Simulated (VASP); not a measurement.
# A VASP study of LiCl (r2SCAN + rVV10): structure first, properties next, part 2 of 5

Wanted: the relaxed cell of LiCl and its properties. Left out of this account: 1 further run (phonons: its modes failed a check). The start is a cell from a database of measured crystal structures.

VASP 6.6.1; r2SCAN with rVV10; plane waves and PAW (Li_sv, Cl).

So far, gap on the k-mesh (eV): step 2 (full relaxation (r2SCAN + rVV10)) 7.51. The relaxed cell has a = 5.058 Å (conventional setting).

## Step 3: Second relaxation

The basis stayed that of the start cell while the cell moved. A rerun from the cell reached resets it; the error of the finite cutoff stays.

File INCAR:

```
SYSTEM = LiCl
PREC = Accurate
ENCUT = 650
EDIFF = 1E-06
NELM = 100
ISMEAR = 0
SIGMA = 0.05
LREAL = .FALSE.
ALGO = Normal
METAGGA = R2SCAN
LUSE_VDW = .TRUE.
IVDW_NL = 2
BPARAM = 11.95
CPARAM = 0.0093
LASPH = .TRUE.
NBANDS = 11
LORBIT = 11
LWAVE = .FALSE.
LCHARG = .FALSE.
KPAR = 2
IBRION = 2
NSW = 60
ISIF = 3
EDIFFG = -0.01
```

File POSCAR:

```
LiCl
1.0
    0.0000000000      2.5291077403      2.5291077403
    2.5291077403      0.0000000000      2.5291077403
    2.5291077403      2.5291077403      0.0000000000
Li Cl
1 1
Direct
    0.0000000000      0.0000000000      0.0000000000
    0.5000000000      0.5000000000      0.5000000000
```

File KPOINTS:

```
Automatic mesh
0
Gamma
8 8 8
0 0 0
```

PAW data sets: Li_sv and Cl (PBE family, release 64).

On the command line:

```sh
$ mpirun -np 2 vasp_std
```

The program printed:

```text
[banner, memory and clock lines left out]
running    2 mpi-ranks, on    1 nodes
 distrk:  each k-point on    1 cores,    2 groups
 distr:  one band on    1 cores,    1 groups

 POSCAR found type information on POSCAR LiCl
 POSCAR found :  2 types and       2 ions
 [... a notice as in an earlier step ...]

 [... a notice as in an earlier step ...]

 LDA part: xc-table for (None), standard interpolation
 POSCAR, INCAR and KPOINTS ok, starting setup
 FFT: planning ... GRIDC
 FFT: planning ... GRID_SOFT
 FFT: planning ... GRID
 WAVECAR not read
 entering main loop
       N       E                     dE             d eps       ncg     rms          rms(c)
Total rVV10 correction in eV:      0.2423148    10.2462457
Total rVV10 correction in eV:      0.2423148    10.2462457
DAV:   1     0.398292689848E+02    0.39829E+02   -0.45659E+03   638   0.992E+02
DAV:   2    -0.113118760830E+02   -0.51141E+02   -0.48084E+02   811   0.171E+02
DAV:   3    -0.142307518989E+02   -0.29189E+01   -0.29054E+01   829   0.410E+01
DAV:   4    -0.143090964578E+02   -0.78345E-01   -0.78255E-01   921   0.656E+00
DAV:   5    -0.143100553891E+02   -0.95893E-03   -0.95889E-03   812   0.678E-01    0.266E+00
Total rVV10 correction in eV:      0.2503697    10.2462452
Total rVV10 correction in eV:      0.2503697    10.2462452
DAV:   6    -0.123207284472E+02    0.19893E+01   -0.46628E-01   888   0.578E+00    0.243E+00
Total rVV10 correction in eV:      0.2676526    10.2462452
Total rVV10 correction in eV:      0.2676526    10.2462452
DAV:   7    -0.123255813425E+02   -0.48529E-02   -0.16622E-01   700   0.268E+00    0.678E-01
Total rVV10 correction in eV:      0.2614609    10.2462452
Total rVV10 correction in eV:      0.2614609    10.2462452
DAV:   8    -0.123224383128E+02    0.31430E-02   -0.45450E-02   849   0.121E+00    0.729E-01
Total rVV10 correction in eV:      0.2670241    10.2462452
Total rVV10 correction in eV:      0.2670241    10.2462452
DAV:   9    -0.123210613991E+02    0.13769E-02   -0.79101E-03   793   0.705E-01    0.645E-02
Total rVV10 correction in eV:      0.2671772    10.2462452
Total rVV10 correction in eV:      0.2671772    10.2462452
DAV:  10    -0.123211302060E+02   -0.68807E-04   -0.49321E-04   776   0.225E-01    0.297E-02
Total rVV10 correction in eV:      0.2672092    10.2462452
Total rVV10 correction in eV:      0.2672092    10.2462452
DAV:  11    -0.123211891628E+02   -0.58957E-04   -0.20509E-05   813   0.397E-02    0.137E-02
Total rVV10 correction in eV:      0.2672957    10.2462452
Total rVV10 correction in eV:      0.2672957    10.2462452
DAV:  12    -0.123212178402E+02   -0.28677E-04   -0.25622E-06   796   0.176E-02    0.776E-03
Total rVV10 correction in eV:      0.2672944    10.2462452
Total rVV10 correction in eV:      0.2672944    10.2462452
DAV:  13    -0.123212116341E+02    0.62061E-05   -0.43540E-07   492   0.509E-03    0.274E-03
Total rVV10 correction in eV:      0.2672973    10.2462452
Total rVV10 correction in eV:      0.2672973    10.2462452
DAV:  14    -0.123212124134E+02   -0.77934E-06   -0.32336E-08   433   0.191E-03
Total rVV10 correction in eV:      0.2672972    10.2462452
Total rVV10 correction in eV:      0.2672972    10.2462452
Total rVV10 correction in eV:      0.2672969    10.2462452
Total rVV10 correction in eV:      0.2672969    10.2462452
   1 F= -.12321212E+02 E0= -.12321212E+02  d E =-.123212E+02
 curvature:   0.00 expect dE= 0.000E+00 dE for cont linesearch  0.000E+00
 trial: gam= 0.00000 g(F)=  0.172E-60 g(S)=  0.482E-05 ort = 0.000E+00 (trialstep = 0.100E+01)
 search vector abs. value=  0.482E-05
 reached required accuracy - stopping structural energy minimisation
```

Wall time 85 s (2 MPI ranks of AMD EPYC 7R43, shared host); peak memory 0.48 GiB; 2.8 min of CPU time.

OUTCAR, selected parts (step 3):

```text
  LATTYP: Found a face centered cubic cell.
 ALAT       =     5.0582154806

The static configuration has the point symmetry O_h .

 Found     29 irreducible k-points:

   ENCUT  =  650.0 eV  47.77 Ry    6.91 a.u.   7.44  7.44  7.44*2*pi/ulx,y,z

   NELECT =      10.0000    total number of electrons

 E-fermi :   0.9164

 k-point     1 :       0.0000    0.0000    0.0000
  band No.  band energies     occupation
      1     -44.1898      2.00000
      2     -13.6314      2.00000
      3       0.5133      2.00000
      4       0.5133      2.00000
      5       0.5133      2.00000
      6       8.0218      0.00000
      7      13.1684      0.00000
      8      13.1684      0.00000
      9      13.1684      0.00000
     10      15.9848      0.00000
    ...

 k-point     2 :       0.1250    0.0000    0.0000
  band No.  band energies     occupation
      1     -44.1892      2.00000
      2     -13.5465      2.00000
      3      -0.0410      2.00000
      4       0.4661      2.00000
      5       0.4661      2.00000
      6       8.4712      0.00000
      7      12.4469      0.00000
      8      13.1655      0.00000
      9      13.1656      0.00000
     10      14.5621      0.00000
    ...

  Total       -0.0081651     -0.0081651     -0.0081651     -0.0000000      0.0000000     -0.0000000
  in kB       -0.4043351     -0.4043351     -0.4043351     -0.0000000      0.0000000     -0.0000000
  external PRESSURE =      -0.4043351 kB  Pullay stress =       0.0000000 kB

  energy-cutoff  :      650.00
  volume of cell :       32.35
      direct lattice vectors                 reciprocal lattice vectors
     0.000000000  2.529107740  2.529107740    -0.197698181  0.197698181  0.197698181
     2.529107740  0.000000000  2.529107740     0.197698181 -0.197698181  0.197698181
     2.529107740  2.529107740  0.000000000     0.197698181  0.197698181 -0.197698181

 POSITION                                       TOTAL-FORCE (eV/Angst)
 -----------------------------------------------------------------------------------
      0.00000      0.00000      0.00000         0.000000     -0.000000     -0.000000
      2.52911      2.52911      2.52911        -0.000000      0.000000      0.000000
 -----------------------------------------------------------------------------------
    total drift:                               -0.000000     -0.000000      0.000000

  FREE ENERGIE OF THE ION-ELECTRON SYSTEM (eV)
  ---------------------------------------------------
  free  energy   TOTEN  =       -12.3212124134 eV

  energy  without entropy=      -12.3212124134  energy(sigma->0) =      -12.32121241

 total charge
# of ion       s       p       d       tot
------------------------------------------
    1        2.005   0.011   0.000   2.016
    2        1.596   3.628   0.000   5.225
--------------------------------------------------
tot          3.601   3.639   0.000   7.241

[... 5 parts as in an earlier step ...]

[... 6 further parts left out ...]
```

CONTCAR:

```
LiCl
   1.00000000000000
     0.0000000000000000    2.5291077403000002    2.5291077403000002
     2.5291077403000002    0.0000000000000000    2.5291077403000002
     2.5291077403000002    2.5291077403000002    0.0000000000000000
  Li              Cl
     1     1
Direct
     0.0000000000000000    0.0000000000000000    0.0000000000000000
     0.5000000000000000    0.5000000000000000    0.5000000000000000
```

Little changed from the start: no atom moved by 0.005 Å and no cell edge by 0.1 %.

Numbers from this step:

```yaml
fermi_energy: 0.9164 eV
pressure: -0.04043 GPa
scf_cycles_over_all_ionic_steps: 14
```

It ends with forces that vanish by symmetry and a pressure of -0.04 GPa. The volume moved by under 0.01 %: the run met its threshold at the first step.

## Step 4: Single point with fields (r2SCAN + rVV10)

A single point on the relaxed cell gives a clean self-consistent state, with density, ELF and potential written out.

Edit INCAR of step 3 so:

```diff
@@ -18,7 +18,5 @@
 LWAVE = .FALSE.
-LCHARG = .FALSE.
-KPAR = 2
-IBRION = 2
-NSW = 60
-ISIF = 3
-EDIFFG = -0.01
+LCHARG = .TRUE.
+ISIF = 2
+LELF = .TRUE.
+LVHAR = .TRUE.
```

POSCAR is that of step 3.

KPOINTS is that of step 3.

On the command line:

```sh
$ mpirun -np 2 vasp_std
```

The program printed:

```text
[banner, memory and clock lines left out]
running    2 mpi-ranks, on    1 nodes
 distrk:  each k-point on    2 cores,    1 groups
 distr:  one band on    1 cores,    2 groups

 POSCAR found type information on POSCAR LiCl
 POSCAR found :  2 types and       2 ions
 [... a notice as in an earlier step ...]

 [... a notice as in an earlier step ...]

 LDA part: xc-table for (None), standard interpolation
|                                                                             |
|           W    W    AA    RRRRR   N    N  II  N    N   GGGG   !!!           |
|           W    W   A  A   R    R  NN   N  II  NN   N  G    G  !!!           |
|           W    W  A    A  R    R  N N  N  II  N N  N  G       !!!           |
|           W WW W  AAAAAA  RRRRR   N  N N  II  N  N N  G  GGG   !            |
|           WW  WW  A    A  R   R   N   NN  II  N   NN  G    G                |
|           W    W  A    A  R    R  N    N  II  N    N   GGGG   !!!           |
|                                                                             |
|     The number of bands has been changed from the values supplied in        |
|     The orbitals not found in the WAVECAR file will be initialized with     |
|     random numbers, which is usually adequate. For correlated               |
|     calculations, however, you should redo the groundstate calculation.     |
|     I found NBANDS = 11. Now, NBANDS = 12.                                  |
|                                                                             |

 POSCAR, INCAR and KPOINTS ok, starting setup
 FFT: planning ... GRIDC
 FFT: planning ... GRID_SOFT
 FFT: planning ... GRID
 WAVECAR not read
 entering main loop
       N       E                     dE             d eps       ncg     rms          rms(c)
Total rVV10 correction in eV:      0.2423148    10.2462457
DAV:   1     0.408876512332E+02    0.40888E+02   -0.47811E+03   696   0.910E+02
DAV:   2    -0.112795721514E+02   -0.52167E+02   -0.49334E+02   884   0.163E+02
DAV:   3    -0.142416419494E+02   -0.29621E+01   -0.29515E+01   952   0.392E+01
DAV:   4    -0.143095801746E+02   -0.67938E-01   -0.67921E-01   988   0.595E+00
DAV:   5    -0.143100728354E+02   -0.49266E-03   -0.49266E-03   940   0.489E-01    0.266E+00
Total rVV10 correction in eV:      0.2503700    10.2462452
DAV:   6    -0.123207205125E+02    0.19894E+01   -0.45908E-01   884   0.529E+00    0.243E+00
Total rVV10 correction in eV:      0.2677162    10.2462452
DAV:   7    -0.123257192959E+02   -0.49988E-02   -0.16095E-01   796   0.247E+00    0.680E-01
Total rVV10 correction in eV:      0.2614450    10.2462452
DAV:   8    -0.123224447092E+02    0.32746E-02   -0.44631E-02   964   0.112E+00    0.733E-01
Total rVV10 correction in eV:      0.2670197    10.2462452
DAV:   9    -0.123210652632E+02    0.13794E-02   -0.75890E-03   864   0.645E-01    0.660E-02
Total rVV10 correction in eV:      0.2671821    10.2462452
DAV:  10    -0.123211376618E+02   -0.72399E-04   -0.47442E-04   856   0.205E-01    0.263E-02
Total rVV10 correction in eV:      0.2672150    10.2462452
DAV:  11    -0.123211893738E+02   -0.51712E-04   -0.26686E-05   904   0.384E-02    0.137E-02
Total rVV10 correction in eV:      0.2672954    10.2462452
DAV:  12    -0.123212212486E+02   -0.31875E-04   -0.37150E-06   904   0.155E-02    0.623E-03
Total rVV10 correction in eV:      0.2672962    10.2462452
DAV:  13    -0.123212113395E+02    0.99091E-05   -0.40399E-07   544   0.444E-03    0.192E-03
Total rVV10 correction in eV:      0.2672968    10.2462452
DAV:  14    -0.123212123068E+02   -0.96728E-06   -0.31783E-08   428   0.176E-03
Total rVV10 correction in eV:      0.2672975    10.2462452
Total rVV10 correction in eV:      0.2672969    10.2462452
   1 F= -.12321212E+02 E0= -.12321212E+02  d E =-.100966E-17
```

The job ended after 69 s (2 MPI ranks; peak memory 0.34 GiB; 2.3 min of CPU time).

OUTCAR, selected parts (step 4):

```text
The static configuration has the point symmetry O_h .

 Found     29 irreducible k-points:

   k-points           NKPTS =     29   k-points in BZ     NKDIM =     29   number of bands    NBANDS=     12

   NELECT =      10.0000    total number of electrons

 E-fermi :   0.7997

 k-point     3 :       0.2500    0.0000    0.0000
  band No.  band energies     occupation
      1     -44.1880      2.00000
      2     -13.3294      2.00000
      3      -1.1733      2.00000
      4       0.3581      2.00000
      5       0.3581      2.00000
      6       8.7170      0.00000
      7      12.0621      0.00000
      8      12.0624      0.00000
      9      12.5529      0.00000
     10      15.3608      0.00000
    ...

 k-point     5 :       0.5000    0.0000    0.0000
  band No.  band energies     occupation
      1     -44.1862      2.00000
      2     -12.9870      2.00000
      3      -2.5216      2.00000
      4       0.2185      2.00000
      5       0.2185      2.00000
      6       8.0343      0.00000
      7      10.7989      0.00000
      8      10.7992      0.00000
      9      15.1401      0.00000
     10      18.7140      0.00000
    ...

  Total       -0.0080463     -0.0080463     -0.0080463      0.0000000      0.0000000     -0.0000000
  in kB       -0.3984521     -0.3984521     -0.3984521      0.0000000      0.0000000     -0.0000000
  external PRESSURE =      -0.3984521 kB  Pullay stress =       0.0000000 kB

 POSITION                                       TOTAL-FORCE (eV/Angst)
 -----------------------------------------------------------------------------------
      0.00000      0.00000      0.00000        -0.000000     -0.000000      0.000000
      2.52911      2.52911      2.52911         0.000000      0.000000     -0.000000
 -----------------------------------------------------------------------------------
    total drift:                               -0.000000     -0.000000      0.000000

  FREE ENERGIE OF THE ION-ELECTRON SYSTEM (eV)
  ---------------------------------------------------
  free  energy   TOTEN  =       -12.3212123068 eV

  energy  without entropy=      -12.3212123068  energy(sigma->0) =      -12.32121231

[... 11 parts as in an earlier step ...]

[... 2 further parts left out ...]
```

This step gave:

| Property | Result |
| --- | --- |
| SCF cycles | 14 |
| bands | 12 |
| Fermi energy | 0.7997 eV |
| pressure | -0.03985 GPa |

Valence electrons inside each PAW sphere by angular momentum. Sphere charges, by row:

```csv
atom,s (e),p (e),d (e),tot (e)
Li1,2.005,0.011,0,2.016
Cl2,1.596,3.629,0,5.225
```

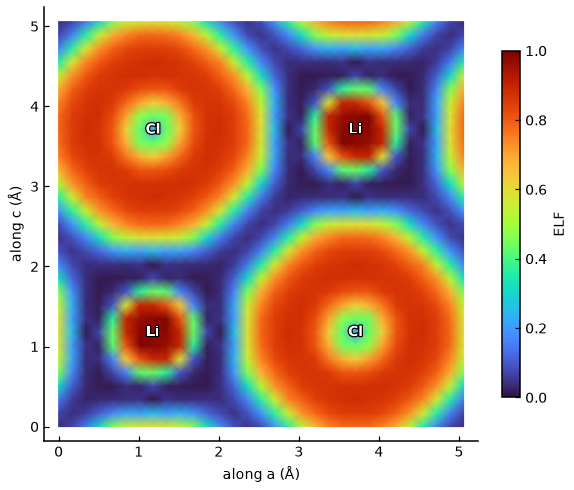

ELF in the ac plane of the conventional cell at fractional y = 0.000, with atoms of Li and Cl within 0.2 Å of it. It is the smooth field of the valence electrons, not physical close to the nuclei. The map starts off the cell's origin, so that atoms lie inside it.

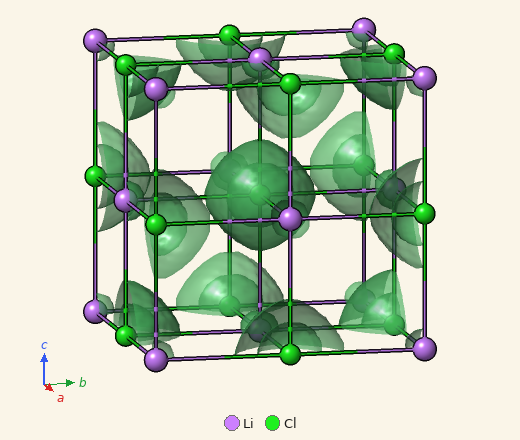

Surface of ELF = 0.85.

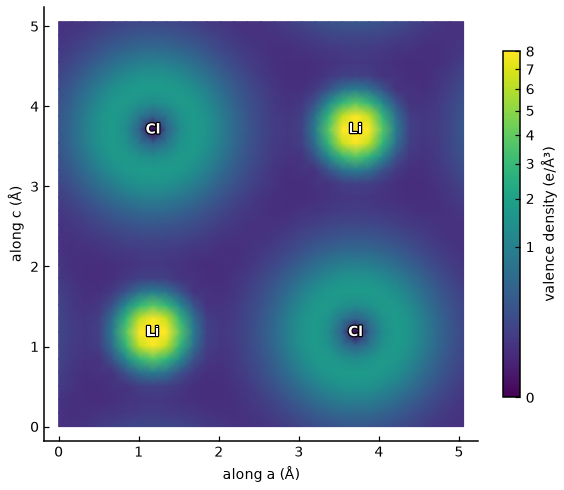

Valence density in the ac plane of the conventional cell at fractional y = 0.000, with atoms of Li and Cl within 0.2 Å of it. It is the smooth field of the valence electrons, not physical close to the nuclei. The map starts off the cell's origin, so that atoms lie inside it. The colour scale is stretched toward low values.

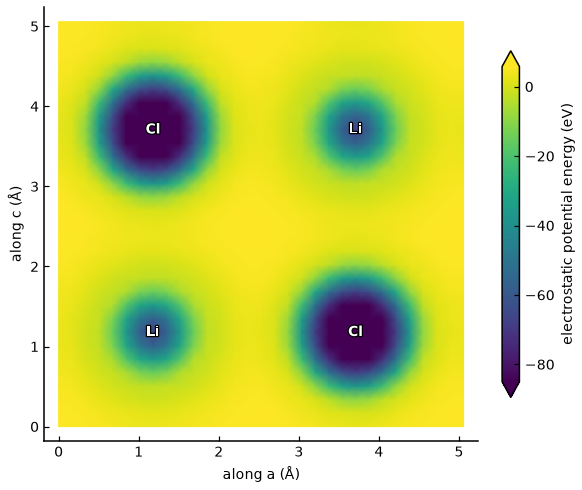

Electrostatic potential energy in the ac plane of the conventional cell at fractional y = 0.000, with atoms of Li and Cl within 0.2 Å of it. With pseudopotentials it is smooth inside the atoms' cores, unlike the true potential. The map starts off the cell's origin, so that atoms lie inside it.

In this run the pressure is -0.04 GPa, small enough to go on.

(Part 2 of 5 ends here.)

[Lines on the potential files, build, host, timing and source positions are cut from VASP's logs without a mark.]

[Logs are printed without paths, hosts, clocks, repeated set-up lines and the standing remarks that a program may print on its own settings, such as how far it seeks lower states.]

[Hosts, paths, dates, database ids (printed as entryN), source tags and the programs' standing remarks are cut or masked in the printed files.]

[A measured line is paired with the nearest computed mode of its activity, which favours agreement.]

[In band tables of VASP the shares of atoms and orbitals are scaled to a sum of 1 inside the atoms' spheres.]
